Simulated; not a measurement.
**Molecular dynamics, with input and output: WHClF$_{6}$ (part 1 of 3)**

The run: molecular dynamics of WHClF$_{6}$. Method and program: RKS LDA/def2-SVP.

It belongs to a series of runs on one base structure; here: dynamics from the highest image of the converged band. Figures and captions count atoms from 1; the log counts them from 0 in places.

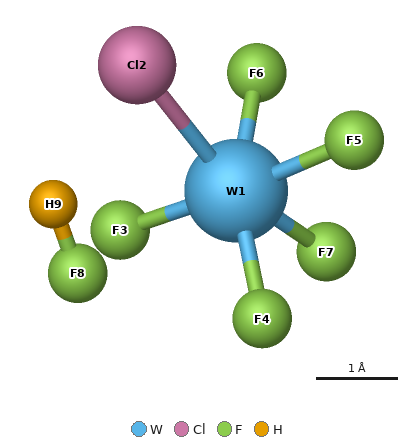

**Figure 1.** The structure as given in the input (ball-and-stick view, seen at a tilt; atoms are numbered from 1 in the order of the input). Sticks mark near contacts.

Input file:
```yaml
crystal:
  periodic: [false, false, false]
  atoms:
    - { symbol: W, position_ang: [0.027832, 0.035749, 0.010475] }
    - { symbol: Cl, position_ang: [0.081921, -0.224645, 2.345483] }
    - { symbol: F, position_ang: [1.842511, -0.197449, -0.196573] }
    - { symbol: F, position_ang: [-0.148912, 1.78621, -0.531266] }
    - { symbol: F, position_ang: [-1.807624, 0.09654, 0.219926] }
    - { symbol: F, position_ang: [-0.158201, -1.803756, 0.042374] }
    - { symbol: F, position_ang: [-0.17093, -0.295355, -1.79673] }
    - { symbol: F, position_ang: [1.456402, 1.790551, 1.23926] }
    - { symbol: H, position_ang: [1.331401, 1.369055, 2.090948] }
basis:
  gaussian: { orbitals: def2-SVP }
hamiltonian:
  xc: lda
md:
  timestep: 0.5
  n_steps: 200
  ensemble: nve
  temperature: 300.0
  initial_velocities: maxwell_boltzmann
  seed: 6004
```

Run on 4 threads of Arm Neoverse V2, 24 GiB of memory available, shared host.

Run as:
```bash
dft run input.yaml --threads 4 --pin off --max-ram 5120MiB --backend cpu --events-out ev --progress --plain --runs-dir out
```

Log:
```
Engine: dft, aarch64-unknown-linux-gnu
Functional definition: SPW92
  exchange = slater_x
  correlation = pw_c
1448 factors; their error is unknown
mean field evaluation 1: about -30498.2983 eV, gradient 8.4e1 eV
mean field evaluation 2: about -30291.2148 eV, gradient 3.3e2 eV
mean field evaluation 4: about -30507.9254 eV, gradient 4.0e1 eV
mean field evaluation 8: about -30510.5731 eV, gradient 1.2e0 eV
mean field evaluation 16: about -30510.4899 eV, gradient 1.0e-2 eV
mean field -30510.48987790 eV, -1121.2398222600 hartree, gradient 5.6e-5 eV, S^2 0.000000; 0 other end points of the search recorded, 0 dependent functions left out
the calculation of the forces begins
reference -30510.48994568 eV, -1121.2398247510 hartree; 43, 43 occupied and 96, 96 virtual orbitals, 1448 factors
md step     0: t =     0.00 fs  T =   300.0 K  F+E_penalty+E_count = -30510.48987790 eV  E_kin = 0.271446 eV  conserved = -30510.21843190 eV  (33 SCF iters)
these checks for a lower state are left out or cut short: starts, cluster_reference, orbital_swaps, neighbouring_geometries, increment
1448 factors; their error is unknown
mean field -30510.48949900 eV, -1121.2398083358 hartree, gradient 1.3e-5 eV, S^2 0.000000; 0 other end points of the search recorded, 0 dependent functions left out
the calculation of the forces begins
reference -30510.48956678 eV, -1121.2398108265 hartree; 43, 43 occupied and 96, 96 virtual orbitals, 1448 factors
md step     1: t =     0.50 fs  T =   299.6 K  F+E_penalty+E_count = -30510.48949900 eV  E_kin = 0.271066 eV  conserved = -30510.21843265 eV  (32 SCF iters)
[... from here on the SCF iterations and repeated set-up lines of each step are left out, up to the last step ...]
md step     2: t =     1.00 fs  T =   298.3 K  F+E_penalty+E_count = -30510.48834940 eV  E_kin = 0.269917 eV  conserved = -30510.21843224 eV  (32 SCF iters)
md step     3: t =     1.50 fs  T =   296.2 K  F+E_penalty+E_count = -30510.48644173 eV  E_kin = 0.268011 eV  conserved = -30510.21843066 eV  (32 SCF iters)
md step     4: t =     2.00 fs  T =   293.3 K  F+E_penalty+E_count = -30510.48380558 eV  E_kin = 0.265377 eV  conserved = -30510.21842828 eV  (32 SCF iters)
md step     5: t =     2.50 fs  T =   289.6 K  F+E_penalty+E_count = -30510.48048356 eV  E_kin = 0.262058 eV  conserved = -30510.21842543 eV  (32 SCF iters)
md step     6: t =     3.00 fs  T =   285.3 K  F+E_penalty+E_count = -30510.47652634 eV  E_kin = 0.258104 eV  conserved = -30510.21842236 eV  (32 SCF iters)
md step     7: t =     3.50 fs  T =   280.2 K  F+E_penalty+E_count = -30510.47198827 eV  E_kin = 0.253569 eV  conserved = -30510.21841895 eV  (32 SCF iters)
md step     8: t =     4.00 fs  T =   274.7 K  F+E_penalty+E_count = -30510.46692567 eV  E_kin = 0.248510 eV  conserved = -30510.21841538 eV  (32 SCF iters)
md step     9: t =     4.50 fs  T =   268.5 K  F+E_penalty+E_count = -30510.46139654 eV  E_kin = 0.242985 eV  conserved = -30510.21841150 eV  (32 SCF iters)
md step    10: t =     5.00 fs  T =   262.0 K  F+E_penalty+E_count = -30510.45546310 eV  E_kin = 0.237056 eV  conserved = -30510.21840713 eV  (33 SCF iters)
md step    11: t =     5.50 fs  T =   255.1 K  F+E_penalty+E_count = -30510.44919487 eV  E_kin = 0.230793 eV  conserved = -30510.21840213 eV  (33 SCF iters)
md step    12: t =     6.00 fs  T =   247.9 K  F+E_penalty+E_count = -30510.44267084 eV  E_kin = 0.224274 eV  conserved = -30510.21839640 eV  (33 SCF iters)
md step    13: t =     6.50 fs  T =   240.5 K  F+E_penalty+E_count = -30510.43597984 eV  E_kin = 0.217589 eV  conserved = -30510.21839035 eV  (33 SCF iters)
md step    14: t =     7.00 fs  T =   233.0 K  F+E_penalty+E_count = -30510.42921730 eV  E_kin = 0.210833 eV  conserved = -30510.21838419 eV  (33 SCF iters)
md step    15: t =     7.50 fs  T =   225.6 K  F+E_penalty+E_count = -30510.42248078 eV  E_kin = 0.204102 eV  conserved = -30510.21837829 eV  (33 SCF iters)
md step    16: t =     8.00 fs  T =   218.3 K  F+E_penalty+E_count = -30510.41586406 eV  E_kin = 0.197491 eV  conserved = -30510.21837276 eV  (32 SCF iters)
md step    17: t =     8.50 fs  T =   211.2 K  F+E_penalty+E_count = -30510.40945313 eV  E_kin = 0.191085 eV  conserved = -30510.21836814 eV  (31 SCF iters)
md step    18: t =     9.00 fs  T =   204.4 K  F+E_penalty+E_count = -30510.40332234 eV  E_kin = 0.184958 eV  conserved = -30510.21836426 eV  (31 SCF iters)
md step    19: t =     9.50 fs  T =   198.0 K  F+E_penalty+E_count = -30510.39753487 eV  E_kin = 0.179174 eV  conserved = -30510.21836097 eV  (31 SCF iters)
md step    20: t =    10.00 fs  T =   192.1 K  F+E_penalty+E_count = -30510.39214419 eV  E_kin = 0.173786 eV  conserved = -30510.21835814 eV  (35 SCF iters)
md step    21: t =    10.50 fs  T =   186.6 K  F+E_penalty+E_count = -30510.38719630 eV  E_kin = 0.168840 eV  conserved = -30510.21835591 eV  (31 SCF iters)
md step    22: t =    11.00 fs  T =   181.7 K  F+E_penalty+E_count = -30510.38273050 eV  E_kin = 0.164376 eV  conserved = -30510.21835423 eV  (31 SCF iters)
md step    23: t =    11.50 fs  T =   177.3 K  F+E_penalty+E_count = -30510.37877897 eV  E_kin = 0.160426 eV  conserved = -30510.21835277 eV  (31 SCF iters)
md step    24: t =    12.00 fs  T =   173.5 K  F+E_penalty+E_count = -30510.37536594 eV  E_kin = 0.157014 eV  conserved = -30510.21835204 eV  (31 SCF iters)
md step    25: t =    12.50 fs  T =   170.4 K  F+E_penalty+E_count = -30510.37250357 eV  E_kin = 0.154151 eV  conserved = -30510.21835222 eV  (31 SCF iters)
md step    26: t =    13.00 fs  T =   167.8 K  F+E_penalty+E_count = -30510.37018930 eV  E_kin = 0.151836 eV  conserved = -30510.21835321 eV  (32 SCF iters)
md step    27: t =    13.50 fs  T =   165.8 K  F+E_penalty+E_count = -30510.36840510 eV  E_kin = 0.150050 eV  conserved = -30510.21835536 eV  (32 SCF iters)
md step    28: t =    14.00 fs  T =   164.4 K  F+E_penalty+E_count = -30510.36711689 eV  E_kin = 0.148758 eV  conserved = -30510.21835844 eV  (32 SCF iters)
md step    29: t =    14.50 fs  T =   163.5 K  F+E_penalty+E_count = -30510.36627738 eV  E_kin = 0.147915 eV  conserved = -30510.21836197 eV  (32 SCF iters)
md step    30: t =    15.00 fs  T =   163.0 K  F+E_penalty+E_count = -30510.36583065 eV  E_kin = 0.147465 eV  conserved = -30510.21836573 eV  (32 SCF iters)
md step    31: t =    15.50 fs  T =   162.8 K  F+E_penalty+E_count = -30510.36571624 eV  E_kin = 0.147347 eV  conserved = -30510.21836947 eV  (32 SCF iters)
md step    32: t =    16.00 fs  T =   163.0 K  F+E_penalty+E_count = -30510.36587329 eV  E_kin = 0.147500 eV  conserved = -30510.21837317 eV  (32 SCF iters)
md step    33: t =    16.50 fs  T =   163.4 K  F+E_penalty+E_count = -30510.36624245 eV  E_kin = 0.147866 eV  conserved = -30510.21837674 eV  (32 SCF iters)
md step    34: t =    17.00 fs  T =   164.0 K  F+E_penalty+E_count = -30510.36676639 eV  E_kin = 0.148386 eV  conserved = -30510.21838021 eV  (32 SCF iters)
md step    35: t =    17.50 fs  T =   164.7 K  F+E_penalty+E_count = -30510.36738870 eV  E_kin = 0.149005 eV  conserved = -30510.21838377 eV  (32 SCF iters)
md step    36: t =    18.00 fs  T =   165.4 K  F+E_penalty+E_count = -30510.36805163 eV  E_kin = 0.149664 eV  conserved = -30510.21838737 eV  (32 SCF iters)
md step    37: t =    18.50 fs  T =   166.1 K  F+E_penalty+E_count = -30510.36869545 eV  E_kin = 0.150304 eV  conserved = -30510.21839128 eV  (32 SCF iters)
md step    38: t =    19.00 fs  T =   166.7 K  F+E_penalty+E_count = -30510.36925787 eV  E_kin = 0.150863 eV  conserved = -30510.21839513 eV  (32 SCF iters)
md step    39: t =    19.50 fs  T =   167.2 K  F+E_penalty+E_count = -30510.36967693 eV  E_kin = 0.151278 eV  conserved = -30510.21839871 eV  (32 SCF iters)
md step    40: t =    20.00 fs  T =   167.4 K  F+E_penalty+E_count = -30510.36989467 eV  E_kin = 0.151493 eV  conserved = -30510.21840205 eV  (32 SCF iters)
md step    41: t =    20.50 fs  T =   167.4 K  F+E_penalty+E_count = -30510.36986013 eV  E_kin = 0.151456 eV  conserved = -30510.21840444 eV  (32 SCF iters)
md step    42: t =    21.00 fs  T =   167.0 K  F+E_penalty+E_count = -30510.36953419 eV  E_kin = 0.151128 eV  conserved = -30510.21840602 eV  (32 SCF iters)
md step    43: t =    21.50 fs  T =   166.3 K  F+E_penalty+E_count = -30510.36889016 eV  E_kin = 0.150483 eV  conserved = -30510.21840684 eV  (35 SCF iters)
md step    44: t =    22.00 fs  T =   165.2 K  F+E_penalty+E_count = -30510.36791362 eV  E_kin = 0.149507 eV  conserved = -30510.21840702 eV  (32 SCF iters)
md step    45: t =    22.50 fs  T =   163.8 K  F+E_penalty+E_count = -30510.36660036 eV  E_kin = 0.148194 eV  conserved = -30510.21840678 eV  (32 SCF iters)
md step    46: t =    23.00 fs  T =   162.0 K  F+E_penalty+E_count = -30510.36495326 eV  E_kin = 0.146547 eV  conserved = -30510.21840623 eV  (32 SCF iters)
md step    47: t =    23.50 fs  T =   159.8 K  F+E_penalty+E_count = -30510.36297969 eV  E_kin = 0.144574 eV  conserved = -30510.21840550 eV  (32 SCF iters)
md step    48: t =    24.00 fs  T =   157.3 K  F+E_penalty+E_count = -30510.36068977 eV  E_kin = 0.142285 eV  conserved = -30510.21840464 eV  (32 SCF iters)
md step    49: t =    24.50 fs  T =   154.4 K  F+E_penalty+E_count = -30510.35809576 eV  E_kin = 0.139692 eV  conserved = -30510.21840335 eV  (32 SCF iters)
md step    50: t =    25.00 fs  T =   151.2 K  F+E_penalty+E_count = -30510.35521415 eV  E_kin = 0.136812 eV  conserved = -30510.21840190 eV  (31 SCF iters)
md step    51: t =    25.50 fs  T =   147.7 K  F+E_penalty+E_count = -30510.35206639 eV  E_kin = 0.133666 eV  conserved = -30510.21839998 eV  (31 SCF iters)
md step    52: t =    26.00 fs  T =   144.0 K  F+E_penalty+E_count = -30510.34868164 eV  E_kin = 0.130284 eV  conserved = -30510.21839751 eV  (31 SCF iters)
md step    53: t =    26.50 fs  T =   140.0 K  F+E_penalty+E_count = -30510.34509755 eV  E_kin = 0.126703 eV  conserved = -30510.21839453 eV  (31 SCF iters)
md step    54: t =    27.00 fs  T =   135.9 K  F+E_penalty+E_count = -30510.34135976 eV  E_kin = 0.122969 eV  conserved = -30510.21839120 eV  (31 SCF iters)
md step    55: t =    27.50 fs  T =   131.7 K  F+E_penalty+E_count = -30510.33751971 eV  E_kin = 0.119132 eV  conserved = -30510.21838774 eV  (31 SCF iters)
md step    56: t =    28.00 fs  T =   127.4 K  F+E_penalty+E_count = -30510.33363158 eV  E_kin = 0.115247 eV  conserved = -30510.21838433 eV  (31 SCF iters)
md step    57: t =    28.50 fs  T =   123.1 K  F+E_penalty+E_count = -30510.32974919 eV  E_kin = 0.111368 eV  conserved = -30510.21838121 eV  (31 SCF iters)
md step    58: t =    29.00 fs  T =   118.9 K  F+E_penalty+E_count = -30510.32592348 eV  E_kin = 0.107545 eV  conserved = -30510.21837826 eV  (31 SCF iters)
md step    59: t =    29.50 fs  T =   114.7 K  F+E_penalty+E_count = -30510.32220230 eV  E_kin = 0.103827 eV  conserved = -30510.21837549 eV  (31 SCF iters)
md step    60: t =    30.00 fs  T =   110.8 K  F+E_penalty+E_count = -30510.31863110 eV  E_kin = 0.100258 eV  conserved = -30510.21837278 eV  (31 SCF iters)
md step    61: t =    30.50 fs  T =   107.1 K  F+E_penalty+E_count = -30510.31525485 eV  E_kin = 0.096885 eV  conserved = -30510.21837000 eV  (31 SCF iters)
md step    62: t =    31.00 fs  T =   103.6 K  F+E_penalty+E_count = -30510.31212001 eV  E_kin = 0.093753 eV  conserved = -30510.21836707 eV  (31 SCF iters)
md step    63: t =    31.50 fs  T =   100.5 K  F+E_penalty+E_count = -30510.30927535 eV  E_kin = 0.090911 eV  conserved = -30510.21836400 eV  (32 SCF iters)
md step    64: t =    32.00 fs  T =    97.7 K  F+E_penalty+E_count = -30510.30677136 eV  E_kin = 0.088410 eV  conserved = -30510.21836099 eV  (31 SCF iters)
md step    65: t =    32.50 fs  T =    95.4 K  F+E_penalty+E_count = -30510.30465768 eV  E_kin = 0.086300 eV  conserved = -30510.21835811 eV  (31 SCF iters)
md step    66: t =    33.00 fs  T =    93.5 K  F+E_penalty+E_count = -30510.30298042 eV  E_kin = 0.084624 eV  conserved = -30510.21835594 eV  (34 SCF iters)
md step    67: t =    33.50 fs  T =    92.2 K  F+E_penalty+E_count = -30510.30177744 eV  E_kin = 0.083423 eV  conserved = -30510.21835420 eV  (32 SCF iters)
md step    68: t =    34.00 fs  T =    91.4 K  F+E_penalty+E_count = -30510.30107719 eV  E_kin = 0.082724 eV  conserved = -30510.21835308 eV  (32 SCF iters)
md step    69: t =    34.50 fs  T =    91.2 K  F+E_penalty+E_count = -30510.30089704 eV  E_kin = 0.082544 eV  conserved = -30510.21835262 eV  (32 SCF iters)
md step    70: t =    35.00 fs  T =    91.6 K  F+E_penalty+E_count = -30510.30124424 eV  E_kin = 0.082891 eV  conserved = -30510.21835292 eV  (32 SCF iters)
md step    71: t =    35.50 fs  T =    92.6 K  F+E_penalty+E_count = -30510.30211709 eV  E_kin = 0.083764 eV  conserved = -30510.21835329 eV  (32 SCF iters)
md step    72: t =    36.00 fs  T =    94.1 K  F+E_penalty+E_count = -30510.30350916 eV  E_kin = 0.085155 eV  conserved = -30510.21835381 eV  (32 SCF iters)
md step    73: t =    36.50 fs  T =    96.2 K  F+E_penalty+E_count = -30510.30541094 eV  E_kin = 0.087056 eV  conserved = -30510.21835465 eV  (32 SCF iters)
md step    74: t =    37.00 fs  T =    98.9 K  F+E_penalty+E_count = -30510.30781023 eV  E_kin = 0.089455 eV  conserved = -30510.21835527 eV  (32 SCF iters)
md step    75: t =    37.50 fs  T =   102.1 K  F+E_penalty+E_count = -30510.31069378 eV  E_kin = 0.092337 eV  conserved = -30510.21835638 eV  (32 SCF iters)
md step    76: t =    38.00 fs  T =   105.8 K  F+E_penalty+E_count = -30510.31404365 eV  E_kin = 0.095686 eV  conserved = -30510.21835799 eV  (32 SCF iters)
md step    77: t =    38.50 fs  T =   109.9 K  F+E_penalty+E_count = -30510.31783548 eV  E_kin = 0.099475 eV  conserved = -30510.21836005 eV  (32 SCF iters)
md step    78: t =    39.00 fs  T =   114.6 K  F+E_penalty+E_count = -30510.32203683 eV  E_kin = 0.103674 eV  conserved = -30510.21836271 eV  (32 SCF iters)
md step    79: t =    39.50 fs  T =   119.6 K  F+E_penalty+E_count = -30510.32660593 eV  E_kin = 0.108240 eV  conserved = -30510.21836594 eV  (32 SCF iters)
md step    80: t =    40.00 fs  T =   125.0 K  F+E_penalty+E_count = -30510.33149252 eV  E_kin = 0.113123 eV  conserved = -30510.21836957 eV  (32 SCF iters)
md step    81: t =    40.50 fs  T =   130.7 K  F+E_penalty+E_count = -30510.33664021 eV  E_kin = 0.118267 eV  conserved = -30510.21837341 eV  (32 SCF iters)
md step    82: t =    41.00 fs  T =   136.6 K  F+E_penalty+E_count = -30510.34198951 eV  E_kin = 0.123612 eV  conserved = -30510.21837727 eV  (32 SCF iters)
md step    83: t =    41.50 fs  T =   142.7 K  F+E_penalty+E_count = -30510.34748096 eV  E_kin = 0.129100 eV  conserved = -30510.21838124 eV  (32 SCF iters)
md step    84: t =    42.00 fs  T =   148.8 K  F+E_penalty+E_count = -30510.35305588 eV  E_kin = 0.134671 eV  conserved = -30510.21838445 eV  (32 SCF iters)
md step    85: t =    42.50 fs  T =   155.0 K  F+E_penalty+E_count = -30510.35865977 eV  E_kin = 0.140272 eV  conserved = -30510.21838783 eV  (32 SCF iters)
md step    86: t =    43.00 fs  T =   161.2 K  F+E_penalty+E_count = -30510.36423907 eV  E_kin = 0.145848 eV  conserved = -30510.21839124 eV  (32 SCF iters)
md step    87: t =    43.50 fs  T =   167.3 K  F+E_penalty+E_count = -30510.36974121 eV  E_kin = 0.151346 eV  conserved = -30510.21839472 eV  (32 SCF iters)
md step    88: t =    44.00 fs  T =   173.2 K  F+E_penalty+E_count = -30510.37511328 eV  E_kin = 0.156715 eV  conserved = -30510.21839818 eV  (34 SCF iters)
md step    89: t =    44.50 fs  T =   178.9 K  F+E_penalty+E_count = -30510.38030196 eV  E_kin = 0.161900 eV  conserved = -30510.21840163 eV  (32 SCF iters)
md step    90: t =    45.00 fs  T =   184.4 K  F+E_penalty+E_count = -30510.38525405 eV  E_kin = 0.166849 eV  conserved = -30510.21840498 eV  (32 SCF iters)
md step    91: t =    45.50 fs  T =   189.6 K  F+E_penalty+E_count = -30510.38991825 eV  E_kin = 0.171510 eV  conserved = -30510.21840797 eV  (32 SCF iters)
md step    92: t =    46.00 fs  T =   194.3 K  F+E_penalty+E_count = -30510.39424810 eV  E_kin = 0.175838 eV  conserved = -30510.21841057 eV  (32 SCF iters)
md step    93: t =    46.50 fs  T =   198.7 K  F+E_penalty+E_count = -30510.39820439 eV  E_kin = 0.179792 eV  conserved = -30510.21841256 eV  (32 SCF iters)
md step    94: t =    47.00 fs  T =   202.6 K  F+E_penalty+E_count = -30510.40175771 eV  E_kin = 0.183344 eV  conserved = -30510.21841386 eV  (32 SCF iters)
md step    95: t =    47.50 fs  T =   206.1 K  F+E_penalty+E_count = -30510.40488975 eV  E_kin = 0.186475 eV  conserved = -30510.21841457 eV  (32 SCF iters)
md step    96: t =    48.00 fs  T =   209.1 K  F+E_penalty+E_count = -30510.40759321 eV  E_kin = 0.189178 eV  conserved = -30510.21841477 eV  (32 SCF iters)
md step    97: t =    48.50 fs  T =   211.6 K  F+E_penalty+E_count = -30510.40987038 eV  E_kin = 0.191456 eV  conserved = -30510.21841430 eV  (32 SCF iters)
md step    98: t =    49.00 fs  T =   213.7 K  F+E_penalty+E_count = -30510.41173207 eV  E_kin = 0.193319 eV  conserved = -30510.21841333 eV  (32 SCF iters)
md step    99: t =    49.50 fs  T =   215.3 K  F+E_penalty+E_count = -30510.41319530 eV  E_kin = 0.194783 eV  conserved = -30510.21841215 eV  (32 SCF iters)
md step   100: t =    50.00 fs  T =   216.5 K  F+E_penalty+E_count = -30510.41428150 eV  E_kin = 0.195871 eV  conserved = -30510.21841088 eV  (32 SCF iters)
md step   101: t =    50.50 fs  T =   217.3 K  F+E_penalty+E_count = -30510.41501590 eV  E_kin = 0.196606 eV  conserved = -30510.21840970 eV  (32 SCF iters)
md step   102: t =    51.00 fs  T =   217.7 K  F+E_penalty+E_count = -30510.41542630 eV  E_kin = 0.197019 eV  conserved = -30510.21840778 eV  (32 SCF iters)
md step   103: t =    51.50 fs  T =   217.9 K  F+E_penalty+E_count = -30510.41554576 eV  E_kin = 0.197140 eV  conserved = -30510.21840553 eV  (32 SCF iters)
md step   104: t =    52.00 fs  T =   217.7 K  F+E_penalty+E_count = -30510.41541170 eV  E_kin = 0.197009 eV  conserved = -30510.21840304 eV  (32 SCF iters)
md step   105: t =    52.50 fs  T =   217.4 K  F+E_penalty+E_count = -30510.41506616 eV  E_kin = 0.196666 eV  conserved = -30510.21840018 eV  (32 SCF iters)
md step   106: t =    53.00 fs  T =   216.8 K  F+E_penalty+E_count = -30510.41455617 eV  E_kin = 0.196159 eV  conserved = -30510.21839715 eV  (32 SCF iters)
md step   107: t =    53.50 fs  T =   216.1 K  F+E_penalty+E_count = -30510.41393208 eV  E_kin = 0.195538 eV  conserved = -30510.21839403 eV  (32 SCF iters)
```

Time and hardware: the LDA/def2-SVP dynamics run behind this (9 atoms in its input) took 3.6 min of wall time on 4 threads of Arm Neoverse V2. The machine was shared, and the program was a development build.
